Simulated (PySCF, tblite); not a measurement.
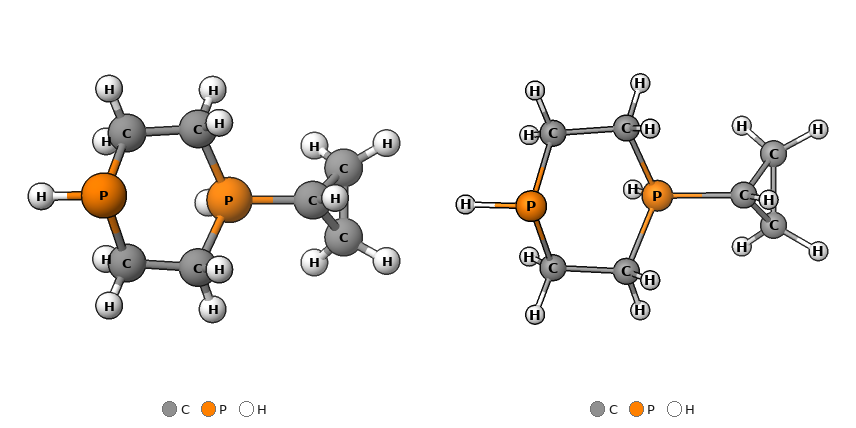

Both panels show the same species.

Charge +1, singlet. The geometry was computed by an optimisation with GFN2-xTB. A GFN2-xTB frequency run at this geometry shows a minimum.

> What is the molecular formula?

C7H15P2(+), 24 atoms: 7 carbon, 15 hydrogen and 2 phosphorus.

> Count the bonded pairs by element.

13 C–H, 5 C–C, 5 C–P, 2 P–H.

> Describe its rings.

Independent rings (smallest set): 1 of 3 members, 1 of 6 members.

> Give a SMILES string for it.

C1C[PH+](C2CC2)CCP1

More results for the same structure follow; atom numbers are the same in all pictures, views and colours differ.

### Geometry

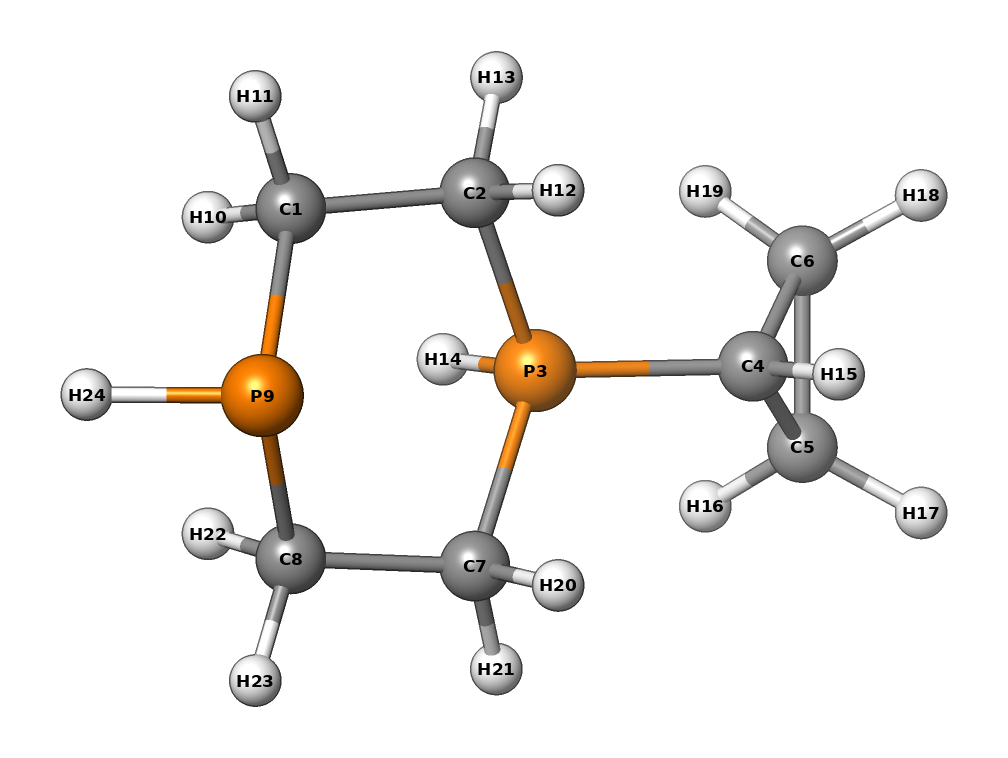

Atoms carry their numbers in the input. A GFN2-xTB frequency run at this geometry shows a minimum.

> Describe the coordination of atom 1.

C1 has 4 neighbours (C2 at 1.53, P9 at 1.88, H10 at 1.09, H11 at 1.09 Å); the arrangement is tetrahedral.

> Describe the coordination of atom 2.

C2 has 4 neighbours (C1 at 1.53, P3 at 1.81, H12 at 1.10, H13 at 1.10 Å); the arrangement is tetrahedral.

> What is the geometry at P9?

P9 has 3 neighbours (C1 at 1.88, C8 at 1.88, H24 at 1.40 Å); the arrangement is trigonal pyramidal.

> What is the geometry at P3?

P3 has 4 neighbours (C2 at 1.81, C4 at 1.79, C7 at 1.81, H14 at 1.38 Å); the arrangement is tetrahedral.

> What is the dihedral angle P3–C7–C8–P9?

65° in size, that is gauche.

### Electronic properties

A GFN2-xTB frequency run at this geometry shows a minimum. Properties computed with PBE0/pcSseg-1, gas phase (PySCF 2.14.0).

What does the calculation give?

- HOMO energy (Kohn–Sham orbital): −10.85 eV
- LUMO energy (Kohn–Sham orbital): −3.83 eV
- HOMO–LUMO gap: 7.02 eV

### NMR shielding

The questions are on isotropic NMR shieldings of the P atoms. A GFN2-xTB frequency run at this geometry shows a minimum. Properties computed with GIAO PBE0/pcSseg-1 NMR shielding, non-relativistic, gas phase (PySCF 2.14.0).

Give the isotropic NMR shieldings of the P atoms atom by atom.

```tsv
atom	σ (ppm)
P3	303.7
P9	427.1
```

### Ring current

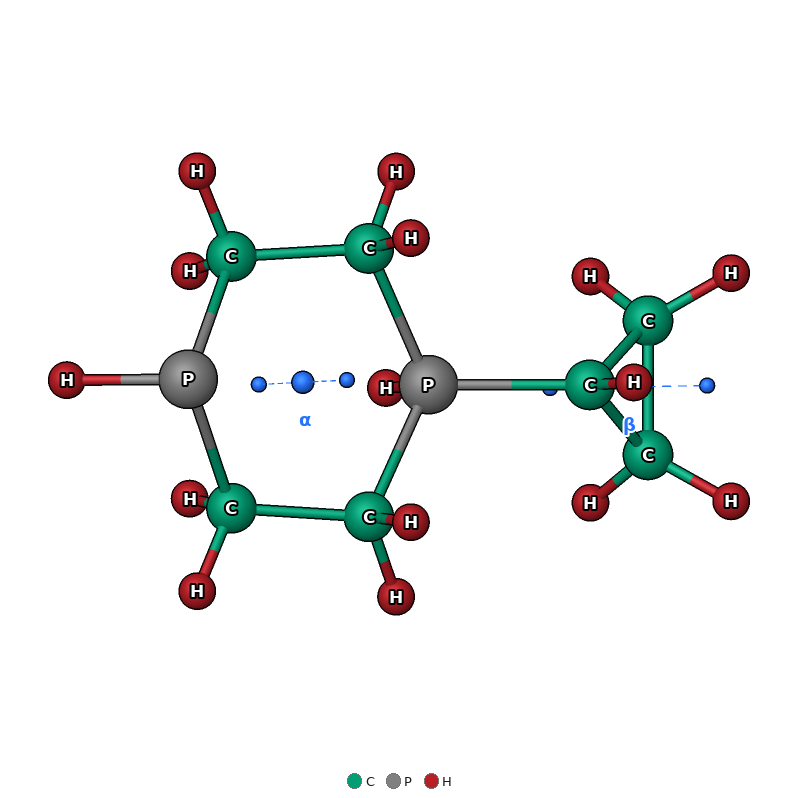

The small points mark where nucleus-independent chemical shifts (NICS) were computed: at the centre of each lettered ring and 1 Å above and below it. A GFN2-xTB frequency run at this geometry shows a minimum. Properties computed with GIAO PBE0/pcSseg-1 NMR shielding, non-relativistic, gas phase (PySCF 2.14.0).

Give NICS(0), NICS(1) and the out-of-plane component NICS(1)zz for each ring (means of the two sides).

```json
{"ring": "α", "members": "C4P2", "NICS(0)": "−3.3", "NICS(1)": "−2.7", "NICS(1)zz": "4.6"}
{"ring": "β", "members": "C3", "NICS(0)": "−44.5", "NICS(1)": "−8.7", "NICS(1)zz": "−23.1"}
```

Values in ppm.

> What do the values say about the ring currents?

Ring α: weak, as in a non-aromatic ring. NICS is one index among several.

The geometry is semi-empirical. Around P such bond lengths and angles can be off by a tenth of an ångström or more and by several degrees, and values that hang on the shape move with them.

Cost: one of the runs behind this, the PBE0/pcSseg-1 NMR shielding run (24 atoms in its input), took 44 s on one thread (processor not recorded).
